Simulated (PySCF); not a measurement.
NMR shielding calculation, with input and output: C6H10F2Se

System: C6H10F2Se.
Method: GIAO CAM-B3LYP/pcSseg-1 NMR shielding, non-relativistic, IEF-PCM methanol (PySCF 2.14.0).

The geometry comes from this level: GFN2-xTB. Figures and captions count atoms from 1; the log counts them from 0 in places.

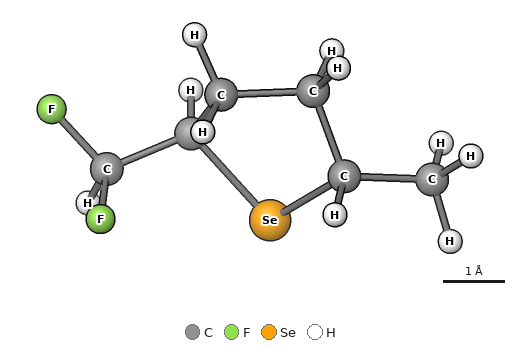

Figure 1. The structure as given in the input (ball-and-stick view, seen at a tilt). Bond lengths as drawn: C–C 1.52 Å, C–F 1.35 to 1.36 Å, C–H 1.09 to 1.10 Å and C–Se 1.99 to 2.01 Å.

### Results in brief

```csv
quantity,value
outcome,converged
total energy,−2835.567727 hartree
HOMO,−7.59 eV
LUMO,1.03 eV
dipole moment,2.90 D
"isotropic shielding, C",61.4 to 162.4 ppm
"isotropic shielding, F",312.9 to 334.0 ppm
"isotropic shielding, Se",1388.3 ppm
"isotropic shielding, H",25.3 to 30.5 ppm
hardware,"1 CPU thread, shared host"
wall time,1.7 min
peak memory,1.5 GiB
```

Spin–orbit coupling is left out, which matters for the heavy atoms.

### Input file
```
{"job": {"xc": "CAM-B3LYP", "basis": "pcSseg-1", "solvent": "methanol", "kind": "nmr", "pop": false}, "charge": 0, "multiplicity": 1}
C     -2.736406     0.188861    -0.538303
C     -1.393821     0.193136     0.164565
C     -0.624907    -1.114906     0.041814
C      0.815734    -0.856233     0.458813
C      1.345052     0.293323    -0.391797
C      2.541410     0.993480     0.222468
F      3.608353     0.152440     0.270550
F      2.298735     1.362130     1.500054
Se    -0.160885     1.576117    -0.606653
H     -3.218465     1.160820    -0.451209
H     -3.385756    -0.561119    -0.089570
H     -2.614043    -0.042477    -1.594347
H     -1.516022     0.466324     1.217162
H     -1.083512    -1.878159     0.672446
H     -0.653870    -1.461286    -0.994285
H      0.844797    -0.568599     1.512334
H      1.441517    -1.740000     0.325164
H      1.632600    -0.046677    -1.391984
H      2.849685     1.892073    -0.334684
```

The first line tells a small driver script what to run in PySCF; the rest is the geometry in Å.

Launch command:
```bash
OMP_NUM_THREADS=1 python <driver script> task.json out
```

### Log
```
coarse grid: 73736 points
cycle   1  E = -2835.4547449428  dE =  3.319e-01  |g| = 9.959e-01  |ddm| = 3.925e+00
cycle   2  E = -2835.4368140441  dE =  1.793e-02  |g| = 9.768e-01  |ddm| = 9.056e-01
cycle   3  E = -2835.5646436071  dE = -1.278e-01  |g| = 1.498e-01  |ddm| = 5.432e-01
cycle   4  E = -2835.5675727824  dE = -2.929e-03  |g| = 3.600e-02  |ddm| = 8.927e-02
cycle   5  E = -2835.5677320661  dE = -1.593e-04  |g| = 7.007e-03  |ddm| = 2.805e-02
cycle   6  E = -2835.5677429410  dE = -1.087e-05  |g| = 2.435e-03  |ddm| = 9.803e-03
cycle   7  E = -2835.5677444606  dE = -1.520e-06  |g| = 5.757e-04  |ddm| = 3.050e-03
final grid: 157256 points
cycle   8  E = -2835.5677269145  dE = -9.235e-08  |g| = 5.659e-04  |ddm| = 1.927e-03
cycle   9  E = -2835.5677269101  dE =  4.422e-09  |g| = 5.948e-04  |ddm| = 9.391e-04
cycle  10  E = -2835.5677269893  dE = -7.921e-08  |g| = 5.925e-05  |ddm| = 4.538e-04
cycle  11  E = -2835.5677269900  dE = -6.253e-10  |g| = 1.388e-05  |ddm| = 5.844e-05
```

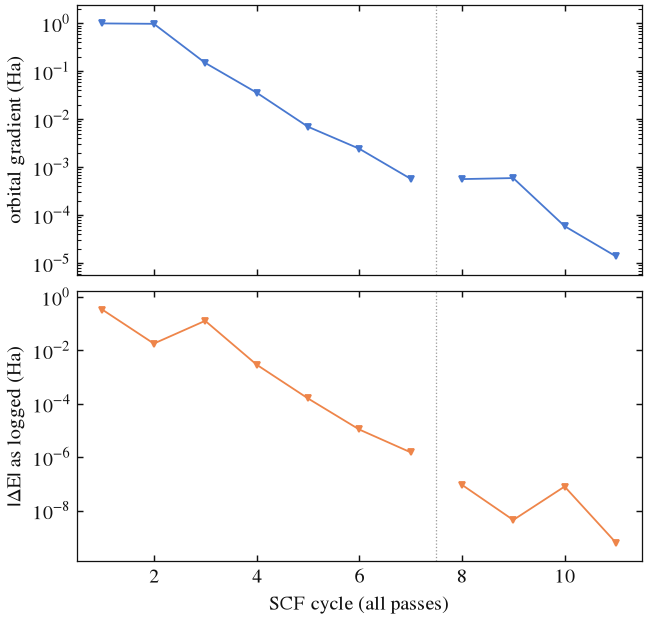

Figure 2. Convergence of the self-consistent field: orbital gradient and size of the energy change against the SCF cycle. The dotted line marks the change from a coarse to the final integration grid. The first 7 cycles use a coarse grid, the final grid takes over at cycle 8, and the field converges after 11 cycles in all.

```
converged SCF energy = -2835.5677269900

GIAO shielding tensors (ppm)
atom      isotropic    diamagn.    paramagn.     s11        s22        s33       span
  0 C      162.381     243.677     -81.296    144.106    157.767    185.270     41.165
  1 C      129.041     246.602    -117.561     79.819    147.700    159.603     79.784
  2 C      139.657     248.070    -108.412    108.551    147.905    162.516     53.965
  3 C      153.597     247.895     -94.298    125.667    161.081    174.043     48.376
  4 C      126.900     248.470    -121.570     81.709    143.865    155.127     73.418
  5 C       61.383     238.413    -177.030     39.106     64.844     80.198     41.092
  6 F      312.929     472.535    -159.607    209.653    340.951    388.182    178.530
  7 F      334.008     476.416    -142.408    230.232    351.264    420.528    190.296
  8 Se    1388.323    2999.905   -1611.582   1007.932   1082.685   2074.352   1066.419
  9 H       30.122      28.213       1.909     24.584     28.026     37.755     13.172
 10 H       30.101      27.546       2.555     25.038     27.102     38.164     13.126
 11 H       30.532      29.245       1.287     26.351     29.162     36.081      9.730
 12 H       27.713      31.632      -3.919     22.976     26.270     33.892     10.915
 13 H       29.497      30.528      -1.032     24.140     27.339     37.010     12.870
 14 H       30.100      31.950      -1.850     25.864     28.855     35.580      9.715
 15 H       29.676      31.546      -1.869     24.821     29.346     34.861     10.040
 16 H       29.569      30.123      -0.554     23.420     27.816     37.471     14.050
 17 H       27.569      31.097      -3.528     22.249     26.401     34.057     11.808
 18 H       25.282      27.122      -1.840     21.244     24.781     29.823      8.579
```

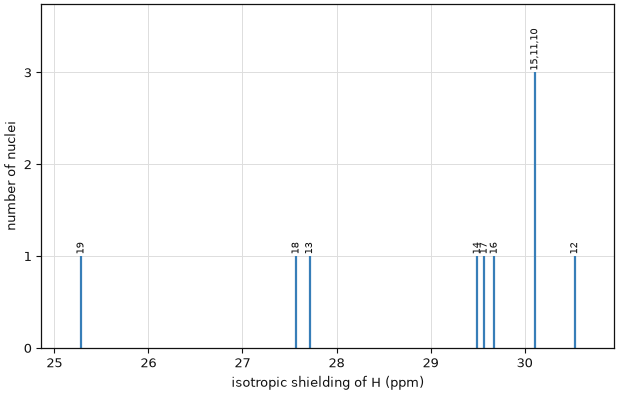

Figure 3. Isotropic shieldings of the hydrogen nuclei in this fixed geometry, labelled by atom number; shielding grows to the right, so chemical shift grows to the left. The least shielded is H19 (25.3 ppm), the most shielded H12 (30.5 ppm).

Hardware: one thread of Arm Neoverse N1. The machine was shared with other jobs.
